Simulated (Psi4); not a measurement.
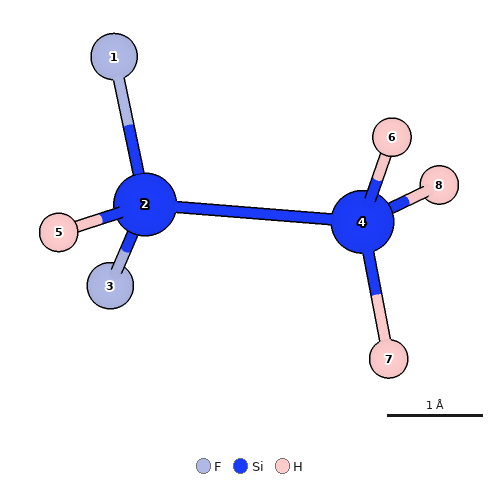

**Figure 1.** The input geometry (ball-and-stick view, seen at a tilt; atoms are numbered from 1 in the order of the input).

**Geometry relaxation of Si2H4F2 (part 1 of 2)**

- system: Si2H4F2, SMILES F[SiH](F)[SiH3]
- method: PBE0/6-31G, RKS, dispersion D4 (Psi4 1.11)

The atoms were displaced at random from an optimised geometry.

Log:
```
gradient() will perform analytic gradient computation.

   => Loading Basis Set <=

    Name: 6-31G
    Role: ORBITAL
    Keyword: BASIS

   => PBE0-D4(BJ,EEQ)ATM: Empirical Dispersion <=

        a1 =       0.400856
        a2 =       5.029288
       alp =      16.000000
        s6 =       1.000000
        s8 =       1.200655
        s9 =       1.000000
        ga =       3.000000
        gc =       2.000000
        wf =       6.000000

         ---------------------------------------------------------
                                   SCF
                              RKS Reference
                        1 Threads,   1525 MiB Core
         ---------------------------------------------------------

  ==> Geometry <==

    Molecular point group: c1
    Full point group: C1

    Geometry (in Angstrom), charge = 0, multiplicity = 1:

       Center              X                  Y                   Z               Mass
    ------------   -----------------  -----------------  -----------------  -----------------
         F            0.470465974500    -0.613240774891     1.645386139841    18.998403162730
         SI           0.575790639606     0.159925852626     0.141998073396    27.976926534650
         F            1.220814750689    -0.993750959389    -0.916738463740    18.998403162730
         SI          -1.564860531684     0.785493771012    -0.569283004259    27.976926534650
         H            1.592707588511     1.253824482832     0.275120555273     1.007825032230
         H           -2.117709950462     1.769340500351     0.419140492753     1.007825032230
         H           -1.449738764988     1.443437207478    -1.912848545190     1.007825032230
         H           -2.451123708288    -0.417941598184    -0.655768798444     1.007825032230

  Running in c1 symmetry.

  Rotational constants: A =      0.19393  B =      0.09075  C =      0.06936 [cm^-1]
  Rotational constants: A =   5813.95276  B =   2720.59196  C =   2079.46504 [MHz]
  Nuclear repulsion =  220.090048642539870

  Charge       = 0
  Multiplicity = 1
  Electrons    = 50
  Nalpha       = 25
  Nbeta        = 25

  ==> Algorithm <==

  SCF Algorithm Type is DF.
  DIIS enabled.
  MOM disabled.
  Fractional occupation disabled.
  Guess Type is SAD.
  Energy threshold   = 1.00e-08
  Density threshold  = 1.00e-08
  Integral threshold = 1.00e-12

  ==> Primary Basis <==

  Basis Set: 6-31G
    Blend: 6-31G
    Number of shells: 32
    Number of basis functions: 52
    Number of Cartesian functions: 52
    Spherical Harmonics?: false
    Max angular momentum: 1

  ==> DFT Potential <==

   => LibXC <=

    Version 7.1.2

   => Composite Functional: PBE0-D4BJEEQATM <=

    PBE0-d4bjeeqatm Hyb-GGA Exchange-Correlation Functional

    Deriv               =              1
    GGA                 =           TRUE
    Meta                =          FALSE

    Exchange Hybrid     =           TRUE
    MP2 Hybrid          =          FALSE

   => Exchange Functionals <=

    0.7500   Perdew, Burke & Ernzerhof

   => Exact (HF) Exchange <=

    0.2500               HF

   => Correlation Functionals <=

    1.0000   Perdew, Burke & Ernzerhof

   => LibXC Density Thresholds  <==

    XC_HYB_GGA_XC_PBEH:  1.00E-15

   => Molecular Quadrature <=

    Radial Scheme          =       TREUTLER
    Pruning Scheme         =           NONE
    Nuclear Scheme         =       TREUTLER

    Blocking Scheme        =         OCTREE
    BS radius alpha        =              1
    Pruning alpha          =              1
    Radial Points          =             75
    Spherical Points       =            302
    Total Points           =         173288
    Total Blocks           =           1340
    Max Points             =            256
    Max Functions          =             50
    Weights Tolerance      =       1.00E-15

   => Loading Basis Set <=

    Name: (6-31G AUX)
    Role: JKFIT
    Keyword: DF_BASIS_SCF

  ==> Integral Setup <==

  DFHelper Memory: AOs need 0.013 GiB; user supplied 0.927 GiB.
  SCF_SUBTYPE=INCORE selected. In-core MEM_DF algorithm will be used.
  Using in-core AOs.

  ==> MemDFJK: Density-Fitted J/K Matrices <==

    J tasked:                   Yes
    K tasked:                   Yes
    wK tasked:                   No
    Memory [MiB]:               949
    Algorithm:                 Core
    Schwarz Cutoff:           1E-12
    Mask sparsity (%):       3.1065
    Fitting Condition:        1E-10

   => Auxiliary Basis Set <=

  Basis Set: (6-31G AUX)
    Blend: CC-PVDZ-JKFIT
    Number of shells: 156
    Number of basis functions: 522
    Number of Cartesian functions: 522
    Spherical Harmonics?: false
    Max angular momentum: 3

  Cached 100.0% of DFT collocation blocks in 0.190 [GiB].

  Minimum eigenvalue in the overlap matrix is 8.5128523714E-03.
  Reciprocal condition number of the overlap matrix is 2.1277956565E-03.
    Using symmetric orthogonalization.

  ==> Pre-Iterations <==

  SCF Guess: Superposition of Atomic Densities via on-the-fly atomic UHF (no occupation information).

   -------------------------
    Irrep   Nso     Nmo
   -------------------------
     A         52      52
   -------------------------
    Total      52      52
   -------------------------

  ==> Iterations <==

                           Total Energy        Delta E     RMS |[F,P]|

   @DF-RKS iter SAD:  -779.90368718702439   -7.79904e+02   0.00000e+00
   @DF-RKS iter   1:  -780.49860968783662   -5.94923e-01   9.44731e-03 DIIS/ADIIS
   @DF-RKS iter   2:  -780.39683424370503    1.01775e-01   1.45444e-02 DIIS/ADIIS
   @DF-RKS iter   3:  -780.58682831749536   -1.89994e-01   7.05550e-04 DIIS/ADIIS
   @DF-RKS iter   4:  -780.58790152381675   -1.07321e-03   1.83216e-04 DIIS/ADIIS
   @DF-RKS iter   5:  -780.58796628717892   -6.47634e-05   2.95042e-05 DIIS
   @DF-RKS iter   6:  -780.58796748053726   -1.19336e-06   3.38359e-06 DIIS
   @DF-RKS iter   7:  -780.58796750355191   -2.30146e-08   1.79964e-06 DIIS
   @DF-RKS iter   8:  -780.58796750622469   -2.67278e-09   6.98431e-07 DIIS
   @DF-RKS iter   9:  -780.58796750674378   -5.19094e-10   6.72038e-08 DIIS
   @DF-RKS iter  10:  -780.58796750675037   -6.59384e-12   1.28341e-08 DIIS
   @DF-RKS iter  11:  -780.58796750675083   -4.54747e-13   1.60877e-09 DIIS
  Energy and wave function converged.

  ==> Post-Iterations <==

   Electrons on quadrature grid:
      Ntotal   =   49.9999890557 ; deviation = -1.094e-05

    Orbital Energies [Eh]
    ---------------------

    Doubly Occupied:

       1A    -66.367307     2A    -66.269111     3A    -24.765701
       4A    -24.765621     5A     -5.448217     6A     -5.364766
       7A     -3.783154     8A     -3.781500     9A     -3.778934
      10A     -3.697439    11A     -3.696906    12A     -3.696825
      13A     -1.207774    14A     -1.191807    15A     -0.621765
      16A     -0.560797    17A     -0.477710    18A     -0.473459
      19A     -0.450875    20A     -0.416166    21A     -0.409870
      22A     -0.403868    23A     -0.389631    24A     -0.389510
      25A     -0.331721

    Virtual:

      26A     -0.014008    27A     -0.002744    28A      0.011036
      29A      0.075302    30A      0.089929    31A      0.090328
      32A      0.141695    33A      0.176904    34A      0.217087
      35A      0.222183    36A      0.234217    37A      0.247205
      38A      0.298911    39A      0.310701    40A      0.403039
      41A      0.947856    42A      0.968348    43A      0.979079
      44A      0.995494    45A      1.217973    46A      1.229878
      47A      1.286885    48A      1.373994    49A      1.380787
      50A      1.406133    51A      1.629316    52A      1.938808

    Final Occupation by Irrep:
              A
    DOCC [    25 ]
    NA   [    25 ]
    NB   [    25 ]

  @DF-RKS Final Energy:  -780.58796750675083

   => Energetics <=

    Nuclear Repulsion Energy =            220.0900486425398697
    One-Electron Energy =               -1521.6054248242126050
    Two-Electron Energy =                 569.2134040844551919
    DFT Exchange-Correlation Energy =     -48.2813491436905693
    Empirical Dispersion Energy =          -0.0046462658426811
    VV10 Nonlocal Energy =                  0.0000000000000000
    Total Energy =                       -780.5879675067508288

Computation Completed

Properties will be evaluated at   0.000000,   0.000000,   0.000000 [a0]

Properties computed using the SCF density matrix

 Multipole Moments:

 ------------------------------------------------------------------------------------
     Multipole            Electronic (a.u.)      Nuclear  (a.u.)        Total (a.u.)
 ------------------------------------------------------------------------------------

 L = 1.  Multiply by 2.5417464519 to convert [e a0] to [Debye]
 Dipole X            :          5.2162823           -5.7661531           -0.5498708
 Dipole Y            :         -4.2511936            5.3320696            1.0808760
 Dipole Z            :          2.1316322           -2.4538401           -0.3222079
 Magnitude           :                                                    1.2547784

 ------------------------------------------------------------------------------------

	total time  =          5 seconds =       0.08 minutes

         ------------------------------------------------------------
                                   SCF GRAD
         ------------------------------------------------------------

  ==> Geometry <==

    Molecular point group: c1
    Full point group: C1

    Geometry (in Angstrom), charge = 0, multiplicity = 1:

       Center              X                  Y                   Z               Mass
    ------------   -----------------  -----------------  -----------------  -----------------
         F            0.470465974500    -0.613240774891     1.645386139841    18.998403162730
         SI           0.575790639606     0.159925852626     0.141998073396    27.976926534650
         F            1.220814750689    -0.993750959389    -0.916738463740    18.998403162730
         SI          -1.564860531684     0.785493771012    -0.569283004259    27.976926534650
         H            1.592707588511     1.253824482832     0.275120555273     1.007825032230
         H           -2.117709950462     1.769340500351     0.419140492753     1.007825032230
         H           -1.449738764988     1.443437207478    -1.912848545190     1.007825032230
         H           -2.451123708288    -0.417941598184    -0.655768798444     1.007825032230

  Nuclear repulsion =  220.090048642539870

  ==> Basis Set <==

  Basis Set: 6-31G
    Blend: 6-31G
    Number of shells: 32
    Number of basis functions: 52
    Number of Cartesian functions: 52
    Spherical Harmonics?: false
    Max angular momentum: 1

  ==> DFJKGrad: Density-Fitted SCF Gradients <==

    Gradient:                    1
    J tasked:                  Yes
    K tasked:                  Yes
    wK tasked:                  No
    Integrals threads:           1
    Memory [MiB]:             1144
    Schwarz Cutoff:          1E-12
    Fitting Condition:       1E-10

   => Auxiliary Basis Set <=

  Basis Set: (6-31G AUX)
    Blend: CC-PVDZ-JKFIT
    Number of shells: 156
    Number of basis functions: 522
    Number of Cartesian functions: 522
    Spherical Harmonics?: false
    Max angular momentum: 3

  ==> DFT Potential <==

   => LibXC <=

    Version 7.1.2

   => Composite Functional: PBE0-D4BJEEQATM <=

    PBE0-d4bjeeqatm Hyb-GGA Exchange-Correlation Functional

    Deriv               =              1
    GGA                 =           TRUE
    Meta                =          FALSE

    Exchange Hybrid     =           TRUE
    MP2 Hybrid          =          FALSE

   => Exchange Functionals <=

    0.7500   Perdew, Burke & Ernzerhof

   => Exact (HF) Exchange <=

    0.2500               HF

   => Correlation Functionals <=

    1.0000   Perdew, Burke & Ernzerhof

   => LibXC Density Thresholds  <==

    XC_HYB_GGA_XC_PBEH:  1.00E-15

   => Molecular Quadrature <=

    Radial Scheme          =       TREUTLER
    Pruning Scheme         =           NONE
    Nuclear Scheme         =       TREUTLER

    Blocking Scheme        =         OCTREE
    BS radius alpha        =              1
    Pruning alpha          =              1
    Radial Points          =             75
    Spherical Points       =            302
    Total Points           =         173288
    Total Blocks           =           1340
    Max Points             =            256
    Max Functions          =             50
    Weights Tolerance      =       1.00E-15

  -Total Gradient:
     Atom            X                  Y                   Z
    ------   -----------------  -----------------  -----------------
       1        0.000105051187    -0.000087312936     0.000078473529
       2       -0.000074051183    -0.000001461195    -0.000017298317
       3        0.000175511828     0.000030437884     0.000082454937
       4       -0.000097696850    -0.000125838546     0.000032695618
       5       -0.000171816878     0.000056722571    -0.000131991415
       6        0.000067518835     0.000092842069    -0.000114933633
       7       -0.000162836709     0.000182191232    -0.000011899731
       8        0.000087920969     0.000137499328    -0.000036231803

	total time  =          1 seconds =       0.02 minutes
```

Standard output:
```
Step[ FC]     Time          Energy          fmax
BFGSLineSearch:    0[  0] 00:43:19   -21240.630793       3.0500
BFGSLineSearch:    1[  2] 00:43:41   -21240.834547       0.7466
BFGSLineSearch:    2[  4] 00:44:02   -21240.862532       0.6252
BFGSLineSearch:    3[  6] 00:44:24   -21240.873981       0.2180
BFGSLineSearch:    4[  8] 00:44:47   -21240.877229       0.1503
BFGSLineSearch:    5[ 10] 00:45:09   -21240.879064       0.1573
BFGSLineSearch:    6[ 12] 00:45:31   -21240.880066       0.0645
BFGSLineSearch:    7[ 14] 00:45:52   -21240.880241       0.0317
BFGSLineSearch:    8[ 15] 00:46:03   -21240.880510       0.0126
converged: True
F      0.929763    -1.029051     1.836997
Si     1.035088    -0.255884     0.333609
F      1.680112    -1.409561    -0.725128
Si    -1.105564     0.369684    -0.377672
H      2.052005     0.838014     0.466731
H     -1.658413     1.353530     0.610751
H     -0.990442     1.027627    -1.721238
H     -1.991827    -0.833752    -0.464158
```

Trajectory as extended XYZ (Å, eV, eV/Å), 16 frames, from step=0 to step=15:
```
8
Properties=species:S:1:pos:R:3:forces:R:3 step=0 energy=-21240.63097
F     0.9637   -1.0285    1.7710   -0.1234  -0.1275   0.7677
Si    1.0575   -0.2024    0.3187   -1.9997  -2.2374  -0.5454
F     1.6712   -1.4309   -0.6690    0.1389   0.1797  -0.3340
Si   -1.1062    0.3551   -0.3763    0.8204   1.3728  -0.2120
H     1.9909    0.7975    0.4825    1.9292   2.0587   0.1716
H    -1.6709    1.3357    0.6123    0.0283   0.0230  -0.0247
H    -0.9918    1.0288   -1.7333   -0.0673  -0.1283   0.2621
H    -1.9651   -0.7870   -0.4487   -0.7239  -1.1352  -0.0834
8
Properties=species:S:1:pos:R:3:forces:R:3 step=1 energy=-21240.05720
F     0.9768   -1.0219    1.8297   -0.4353  -0.2887   0.1013
Si    0.9475   -0.3341    0.2914    3.1181   3.4645   2.0886
F     1.7014   -1.4042   -0.6824    0.5162  -1.4105  -1.3114
Si   -1.0313    0.4601   -0.3818   -2.4400  -2.1123   0.1752
H     2.1385    0.9474    0.5022   -1.7944  -1.7573  -0.4470
H    -1.6480    1.3521    0.6191    0.0488   0.3382   0.2745
H    -0.9751    1.0354   -1.7077    0.1714   0.4631  -0.8550
H    -1.9915   -0.8464   -0.4457    0.8334   1.3036  -0.0275
```

Run time: the Psi4 run behind this (8 atoms in its input) took 2.9 min of wall time on one thread of AMD EPYC 7R43 (Zen 3). The host was shared, so the time is rough.
